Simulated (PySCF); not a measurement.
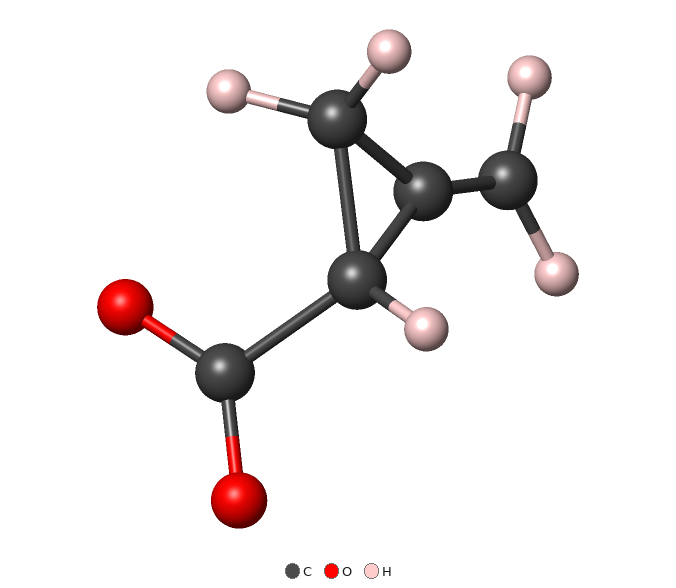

Figure made from data computed with PySCF.

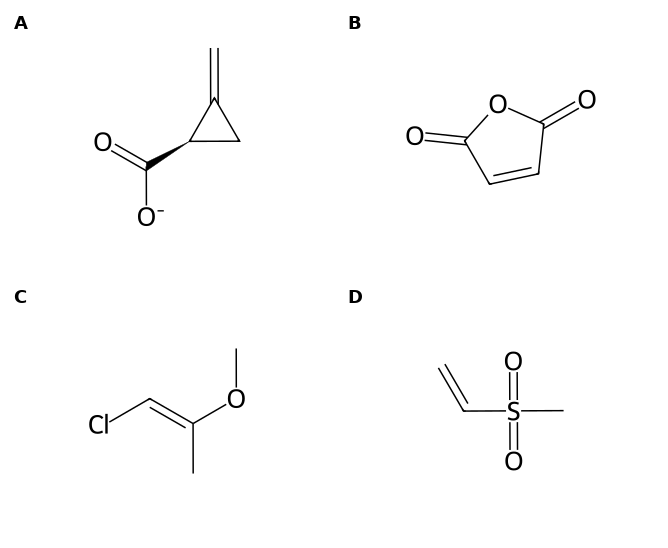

The first picture shows one of the molecules drawn in the second. Which?

A, `C=C1C[C@H]1C(=O)[O-]`.

Time and hardware: 4 timed runs behind this (inputs of 9 to 13 atoms) needed 16 s to 2.3 min of wall time each, on one thread (processor not recorded).
